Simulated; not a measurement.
Run report: GaHOF, single-point calculation

GaHOF, multiplicity 2, computed with CCSD(T)/def2-SVP, UHF.

The geometry was optimised with wB97X-V/def2-SVP.

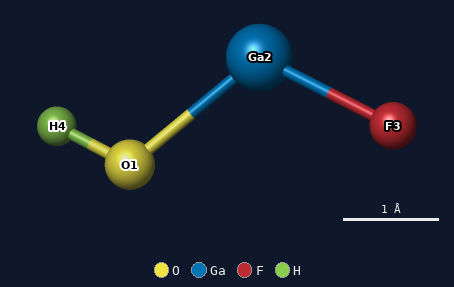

Fig. 1: The structure as given in the input (ball-and-stick view, seen at a tilt; atoms are numbered from 1 in the order of the input). Sticks mark near contacts.

## The input
```yaml
crystal:
  periodic: [false, false, false]
  atoms:
    - {symbol: O, position_ang: [-0.409983, -1.210428, 0.569517]}
    - {symbol: Ga, position_ang: [0.041521, 0.230805, -0.395419]}
    - {symbol: F, position_ang: [-0.351740, 0.128638, -2.105779]}
    - {symbol: H, position_ang: [-0.190298, -1.145615, 1.507881]}
basis:
  gaussian:
    orbitals: def2-SVP
magnetization:
  spin_polarized: true
  initial_magnetization: 1
correlation:
  method: ccsd_t
  frozen_orbitals: {F: 1, Ga: 9, H: 0, O: 1}
scf:
  omitted_lower_state_checks: [cluster_reference, increment]
```

Hardware: 1 thread of Intel Xeon @ 2.90GHz (Ice Lake), 32 GiB of memory available, shared host.

Command:
```bash
dft run job.yaml --threads 1 --pin off --max-ram 3480MiB --events-out events.jsonl --progress --plain --runs-dir runs
```

## The program's output
```
Functional definition: HF
  name "HF"
  exchange = exact_x
  correlation = 0
these checks for a lower state are left out or cut short: cluster_reference, increment
627 factors; integrals over basis functions are off by at most 9.7e-4 eV
mean field evaluation 1: about -57079.4500 eV, gradient 3.1e1 eV
mean field evaluation 2: about -57079.4755 eV, gradient 3.1e1 eV
mean field evaluation 4: about -57083.5537 eV, gradient 2.3e0 eV
mean field evaluation 8: about -57083.6517 eV, gradient 2.4e-1 eV
mean field -57083.65338229 eV, -2097.7855691094 hartree, gradient 9.8e-6 eV, S^2 0.756774; 0 other end points of the search recorded, 0 dependent functions left out
11 core orbitals not correlated: weight in the atoms' cores, before any rotation towards them, 1.000 or more for the frozen orbitals, at most 0.000 for the correlated occupied ones
reference -57083.65338229 eV, -2097.7855691094 hartree; 14, 13 occupied and 40, 41 virtual orbitals, 627 factors
second order -15.51164684 eV of doubles, -0.00000000 eV of singles
cycle   1  -14.81816957 eV  change    6.9e-1 eV  update   1.2e-1
cycle   2  -15.26793226 eV  change   -4.5e-1 eV  update   3.6e-2
cycle   3  -15.38364558 eV  change   -1.2e-1 eV  update   2.3e-2
cycle   4  -15.37598191 eV  change    7.7e-3 eV  update   7.0e-3
cycle   5  -15.37096235 eV  change    5.0e-3 eV  update   3.4e-3
cycle   6  -15.37174278 eV  change   -7.8e-4 eV  update   1.3e-3
cycle   7  -15.37208195 eV  change   -3.4e-4 eV  update   5.7e-4
cycle   8  -15.37223600 eV  change   -1.5e-4 eV  update   2.6e-4
cycle   9  -15.37224877 eV  change   -1.3e-5 eV  update   1.1e-4
cycle  10  -15.37224427 eV  change    4.5e-6 eV  update   3.9e-5
cycle  11  -15.37223976 eV  change    4.5e-6 eV  update   1.8e-5
perturbative correction -0.38090197 eV, -0.0139978891 hartree
Total energy: -57099.40652402 eV, -2098.3644863900 hartree
Checks for a lower state left out: cluster_reference, increment
```

## Key numbers

| quantity | value |
| --- | --- |
| outcome | converged |
| total energy | −2098.364486 hartree |
| SCF energy | −2097.785569 hartree |
| MP2 energy | −2098.355612 hartree |
| CCSD energy | −2098.350489 hartree |
| correlation energy | −0.578917 hartree |
| (T) correction | −0.013998 hartree |
| basis functions | 65 |
| T1 diagnostic | 0.018 |
| ⟨S²⟩ | 0.757 |
| SCF solution under orbital rotations | stable |
| wall time | 7.8 s |
| peak memory | 0.27 GiB |
